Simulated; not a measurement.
# Calculations on Ti$_{7}$Cu$_{5}$Ni$_{4}$Ag$_{4}$

### Relaxation

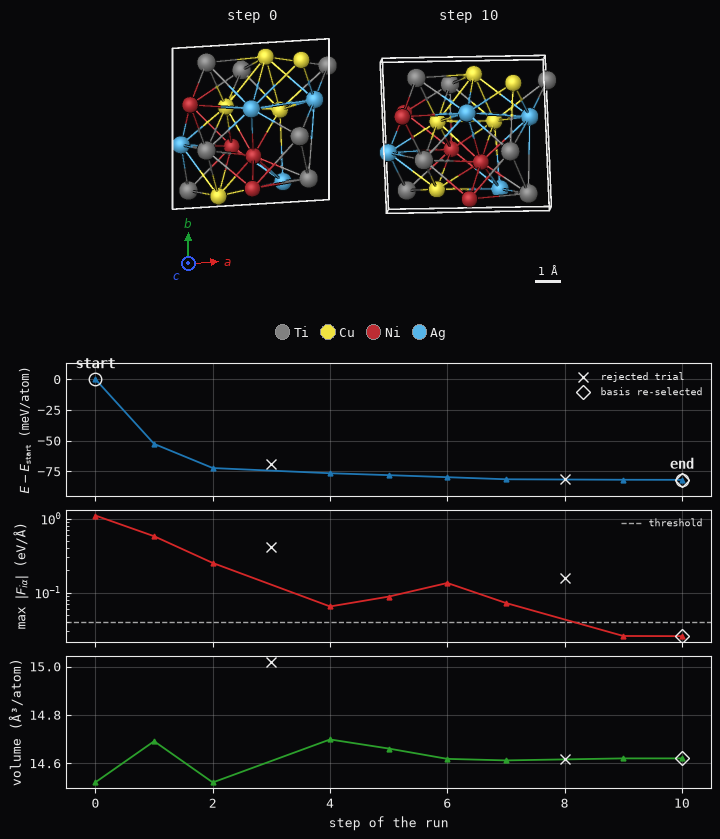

First and last geometry of a relaxation of an amorphous cell of composition Ti₇Cu₅Ni₄Ag₄ (coarse preliminary run), with the history of the run. The picture is a ball-and-stick view of the cell of the calculation, reduced to other axes, seen along the c axis. Lengths and directions refer to the drawn axes.

Case: the quenched liquid.

Computed with DFT PBE, scalar-relativistic, plane waves, PAW. Set-up: plane-wave cutoff 420 eV; k-point mesh 2 × 2 × 2; occupations gaussian; smearing width 0.1 eV; mesh shifted by (0.5, 0.5, 0.5); no spin polarisation; cell and atoms relaxed; force threshold 0.04 eV/Å; at most 70 steps.

> What do the curves and the structures tell?

It converged. The energy falls by 81.8 meV per atom in 7 accepted moves (10 points after the start). Largest force component left free by the constraints: 1.1 eV/Å at the start, 0.026 eV/Å at the end. The pressure goes from 3.51 to 0.05 GPa. The line search rejected the trial steps at points 3, 8 of the run, counted from 0. At 1 point the geometry stayed and the basis and grid were re-selected for the new cell (energy shift of 0.1 meV per atom at most each time). The largest move relative to the cell is that of a Ni atom, 0.54 Å roughly along [3 1 2]. Largest moves by element: Ni 0.54 Å, Cu 0.47 Å, Ag 0.36 Å, Ti 0.28 Å. Cell: a 6.500 → 6.751 Å (+3.9 %), b 6.670 → 6.265 Å (−6.1 %), c 6.721 → 6.916 Å (+2.9 %), α 88.1° → 90.9°, β 87.7° → 89.2°, γ 86.4° → 91.4°. Volume +0.7 %. Among the contacts that change: Ag–Ni 3.567 → 2.816 Å, Ag–Ni 3.421 → 2.750 Å, Ni–Ti 3.201 → 2.714 Å, Ag–Ni 2.551 → 3.027 Å. Cost: 6 min on 2 threads of Arm Neoverse V1 (shared host), peak memory 0.99 GiB.

| step | E − E(0), meV/atom | largest force component, eV/Å | pressure, GPa | volume, Å³/atom | note |
| --- | --- | --- | --- | --- | --- |
| 0 | 0.00 | 1.1010 | 3.51 | 14.522 |  |
| 1 | -52.56 | 0.5785 | 0.62 | 14.691 |  |
| 2 | -72.20 | 0.2518 | 1.75 | 14.521 |  |
| 3 | -68.92 | 0.4168 | -2.98 | 15.020 | rejected |
| 4 | -76.43 | 0.0651 | -0.13 | 14.699 |  |
| 5 | -77.96 | 0.0884 | -0.02 | 14.661 |  |
| 6 | -79.63 | 0.1351 | 0.08 | 14.618 |  |
| 7 | -81.33 | 0.0725 | 0.04 | 14.612 |  |
| 8 | -81.24 | 0.1580 | 0.07 | 14.618 | rejected |
| 9 | -81.72 | 0.0260 | 0.01 | 14.620 |  |
| 10 | -81.78 | 0.0258 | 0.05 | 14.620 | same geometry, new basis |

Limits of the set-up: the k-point mesh may be coarse for a cell with partly filled bands; the periodic images lie only 6.5 Å apart, so the values are limited by the cell's size.

### Dynamics

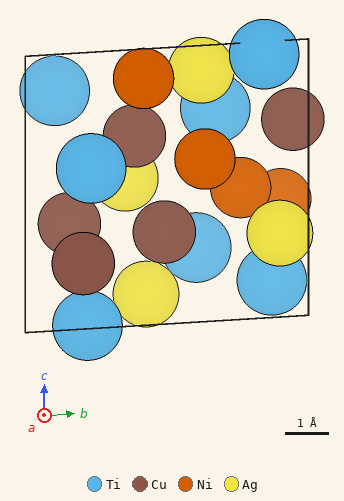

Starting frame of a dynamics run of an amorphous cell of composition Ti7Cu5Ni4Ag4 (20 atoms in the cell). It starts from the last geometry of an earlier run, with fresh velocities. Style: spheres-only. Shown: the simulation cell, along the a axis.

Theory: DFT PBE, scalar-relativistic, plane waves, PAW.

Input file:
```yaml
crystal:
  lattice:
    - [6.71855, 0.111065, 0.131562]
    - [0.111065, 6.66642, 0.204945]
    - [0.131562, 0.204945, 6.495171]
  atoms:
    - { symbol: Ti, position: [0.6486352133, 0.2193786777, 0.0119285004] }
    - { symbol: Ti, position: [0.9189212896, 0.8432578917, 0.95476649] }
    - { symbol: Ti, position: [0.3686604647, 0.8706792613, 0.1347813343] }
    - { symbol: Ti, position: [0.0416504387, 0.6033907548, 0.2701087402] }
    - { symbol: Ti, position: [0.2358272772, 0.6708234358, 0.7706417665] }
    - { symbol: Ti, position: [0.2377609771, 0.1036083575, 0.8686644828] }
    - { symbol: Ti, position: [0.8621113066, 0.2323778973, 0.5796582995] }
    - { symbol: Cu, position: [0.5480927251, 0.944794275, 0.7130249129] }
    - { symbol: Cu, position: [0.6385974999, 0.4907660071, 0.3332427004] }
    - { symbol: Cu, position: [0.4704759941, 0.1555746833, 0.3840749794] }
    - { symbol: Cu, position: [0.5592190444, 0.3851891417, 0.687557326] }
    - { symbol: Cu, position: [0.0019081579, 0.2046389064, 0.2372379106] }
    - { symbol: Ni, position: [0.9694863695, 0.4174422314, 0.8936078319] }
    - { symbol: Ni, position: [0.4153251862, 0.7602826941, 0.4771667067] }
    - { symbol: Ni, position: [0.8916751422, 0.634315235, 0.5885386602] }
    - { symbol: Ni, position: [0.0840832315, 0.9021977526, 0.42782339] }
    - { symbol: Ag, position: [0.6044269246, 0.6208259393, 0.9104814744] }
    - { symbol: Ag, position: [0.7271367868, 0.8988997354, 0.3037006507] }
    - { symbol: Ag, position: [0.3116252502, 0.4261728527, 0.1127546713] }
    - { symbol: Ag, position: [0.1833719862, 0.3528027561, 0.5367148237] }
  symmetry: { detect: false }
basis:
  ecutwfc: 420
  xc_grid: 1
kpoints:
  mp_grid: { grid: [1, 1, 1], shift: [0.25, 0.25, 0.25] }
hamiltonian:
  xc: pbe
scf:
  occupations: { method: fermi_dirac, width: 0.0801 }
  lower_state_search: "off"
  convergence: { dr2_threshold: 1.0e-05 }
output:
  forces: true
  stress: true
md:
  timestep: 3.0
  n_steps: 80
  ensemble: nvt_langevin
  friction: 0.03
  temperature: 930.0
  initial_velocities: maxwell_boltzmann
  seed: 53598
```

Launched with:
```bash
dft run input.yaml --threads 2 --pin off --max-ram 5120MiB --backend cpu --events-out ev --progress --plain --runs-dir out
```

> What does the trajectory do?

The mean temperature in the second half is 940 K (standard deviation 180 K). The potential energy still changes at the end, so equilibrium isn't shown. The potential energy in the second half lies on average 93.3 meV per atom below the first frame. The mean pressure there is 6.9 GPa. In the second half of the run the atoms are, in the root-mean-square, this far from where they began (common drift taken out): Cu 0.39 Å, Ti 0.38 Å, Ni 0.34 Å, Ag 0.25 Å. That is small against the typical shortest distance between atoms in the first frame, about 2.3 Å: the atoms vibrate about their sites and the arrangement holds.

Along the run (each row but the first and the last is the mean over the interval that it begins):

| time (fs) | potential energy (meV/atom) | T (K) | p (GPa) |
| --- | --- | --- | --- |
| 0.0 | 0.0 | 884 | 10.1 |
| 24.0 | -66.9 | 1226 | 8.6 |
| 48.0 | -71.8 | 931 | 8.2 |
| 72.0 | -48.2 | 995 | 8.3 |
| 96.0 | -53.0 | 1155 | 7.7 |
| 120.0 | -74.7 | 1214 | 7.7 |
| 144.0 | -77.4 | 863 | 7.4 |
| 168.0 | -83.3 | 872 | 6.7 |
| 192.0 | -101.1 | 941 | 6.8 |
| 216.0 | -124.8 | 808 | 6.2 |
| 240.0 | -135.7 | 958 | 6.1 |

The paths of the atoms:

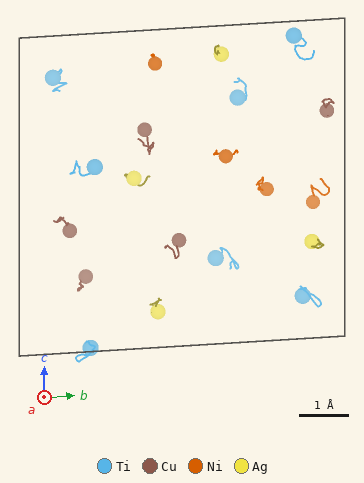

Limits of the set-up: the k-point mesh may be coarse for a cell with partly filled bands; the periodic images lie only 6.5 Å apart, so the values are limited by the cell's size.

Cost: 5.7 min on 2 threads of Arm Neoverse V1 (shared host), peak memory 0.68 GiB.

### Dynamics

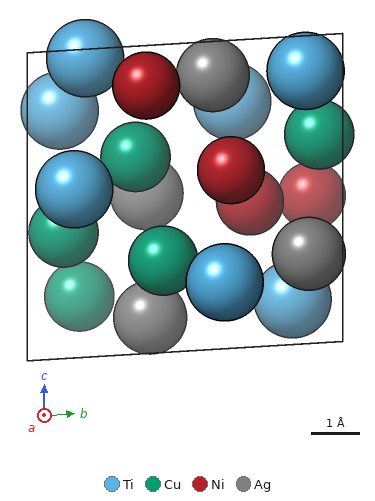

Starting frame of a dynamics run of an amorphous cell of composition Ti$_{7}$Cu$_{5}$Ni$_{4}$Ag$_{4}$ (20 atoms in the cell). It starts from the last geometry of an earlier run, with fresh velocities. Style: spheres-only. Shown: the simulation cell, along the a axis.

These are results of an electronic-structure code, DFT PBE, scalar-relativistic, plane waves, PAW, not measurements.

Input
```yaml
crystal:
  lattice:
    - [6.71855, 0.111065, 0.131562]
    - [0.111065, 6.66642, 0.204945]
    - [0.131562, 0.204945, 6.495171]
  atoms:
    - { symbol: Ti, position: [0.6639196687, 0.1836311878, 0.9711208222] }
    - { symbol: Ti, position: [0.8933081241, 0.88214986, 0.8859771355] }
    - { symbol: Ti, position: [0.3557320157, 0.8407539053, 0.1470553186] }
    - { symbol: Ti, position: [0.0030223988, 0.6257676331, 0.2155819994] }
    - { symbol: Ti, position: [0.1719375646, 0.6494964455, 0.801461239] }
    - { symbol: Ti, position: [0.2245715514, 0.1030069862, 0.8064381443] }
    - { symbol: Ti, position: [0.8260265273, 0.1487624021, 0.5476395876] }
    - { symbol: Cu, position: [0.5453173203, 0.9254490148, 0.676984221] }
    - { symbol: Cu, position: [0.6827415082, 0.4308240479, 0.2983122675] }
    - { symbol: Cu, position: [0.4113607908, 0.1151247101, 0.4093366952] }
    - { symbol: Cu, position: [0.5080697992, 0.3432460873, 0.6405678562] }
    - { symbol: Cu, position: [0.0142465813, 0.1652698723, 0.1987060269] }
    - { symbol: Ni, position: [0.9451624794, 0.3768842855, 0.8702207774] }
    - { symbol: Ni, position: [0.3778076846, 0.705808125, 0.473098396] }
    - { symbol: Ni, position: [0.8676844581, 0.6457760664, 0.5784185332] }
    - { symbol: Ni, position: [0.0760319733, 0.9017636071, 0.4797944151] }
    - { symbol: Ag, position: [0.610029683, 0.5880173782, 0.890718365] }
    - { symbol: Ag, position: [0.7222901045, 0.8924880777, 0.2914232156] }
    - { symbol: Ag, position: [0.3275574552, 0.3896773402, 0.11615734] }
    - { symbol: Ag, position: [0.1371867901, 0.3781527099, 0.520600766] }
  symmetry: { detect: false }
basis:
  ecutwfc: 420
  xc_grid: 1
kpoints:
  mp_grid: { grid: [1, 1, 1], shift: [0.25, 0.25, 0.25] }
hamiltonian:
  xc: pbe
scf:
  occupations: { method: fermi_dirac, width: 0.05 }
  lower_state_search: "off"
  convergence: { dr2_threshold: 1.0e-05 }
output:
  forces: true
  stress: true
md:
  timestep: 3.0
  n_steps: 109
  ensemble: nvt_langevin
  friction: 0.03
  temperature: 300.0
  initial_velocities: maxwell_boltzmann
  seed: 53600
```

Run as
```bash
dft run input.yaml --threads 2 --pin off --max-ram 5120MiB --backend cpu --events-out ev --progress --plain --runs-dir out
```

What does the trajectory do?

Answer. The mean temperature in the second half is 309 K (standard deviation 54 K). The potential energy in the second half lies on average 45.9 meV per atom below the first frame. The mean pressure there is 3.4 GPa. In the second half of the run the atoms are, in the root-mean-square, this far from where they began (common drift taken out): Ni 0.25 Å, Ti 0.25 Å, Cu 0.23 Å, Ag 0.23 Å. That is small against the typical shortest distance between atoms in the first frame, about 2.4 Å: the atoms vibrate about their sites and the arrangement holds.

Along the run (each row but the first and the last is the mean over the interval that it begins):

```tsv
time (fs)	potential energy (meV/atom)	T (K)	p (GPa)
0.0	0.0	285	5.4
39.0	-29.6	364	3.8
78.0	-39.2	343	3.6
117.0	-41.3	252	3.7
156.0	-46.4	276	3.3
195.0	-47.0	298	3.4
234.0	-49.1	369	3.5
273.0	-42.1	313	3.5
312.0	-42.9	271	3.6
```

The paths of the atoms, magnified 2 times:

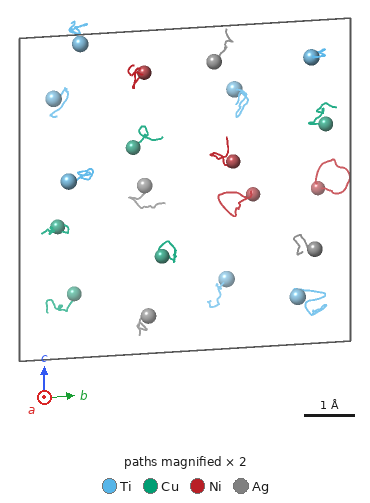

Limits of the set-up: the k-point mesh may be coarse for a cell with partly filled bands; the periodic images lie only 6.5 Å apart, so the values are limited by the cell's size.
